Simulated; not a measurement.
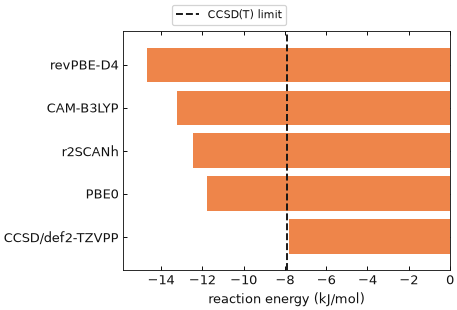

Electronic reaction energy of C₃H₆F₂ (FCCCF) + CH₇NSi (NC[SiH3]) → C₂H₈FNSi (FCNC[SiH3]) + C₂H₅F (CCF) (SMILES in brackets) at several levels (functionals in def2-TZVPP unless a basis is named), isolated molecules at PBE0-D4 triple-zeta geometries, minima by their frequencies, no zero-point or thermal terms. The line is frozen-core CCSD(T) at the basis limit (MP2 extrapolated from triple and quadruple zeta, plus CCSD(T) less MP2 in a smaller set). No dispersion term is added to CAM-B3LYP, r2SCANh and PBE0. The distance of CCSD/def2-TZVPP to the limit includes basis error.

**What range do the values span, the line included?**

From −14.7 kJ/mol (revPBE-D4) to −7.8 kJ/mol (CCSD/def2-TZVPP).

**Give the values.**

```csv
level,kJ/mol,less CCSD(T) limit
revPBE-D4,−14.7,−6.8
CAM-B3LYP,−13.2,−5.3
r2SCANh,−12.5,−4.6
PBE0,−11.8,−3.9
CCSD/def2-TZVPP,−7.8,0.1
CCSD(T) limit,−7.9,0.0
```

Caveats: one conformer of each flexible molecule.
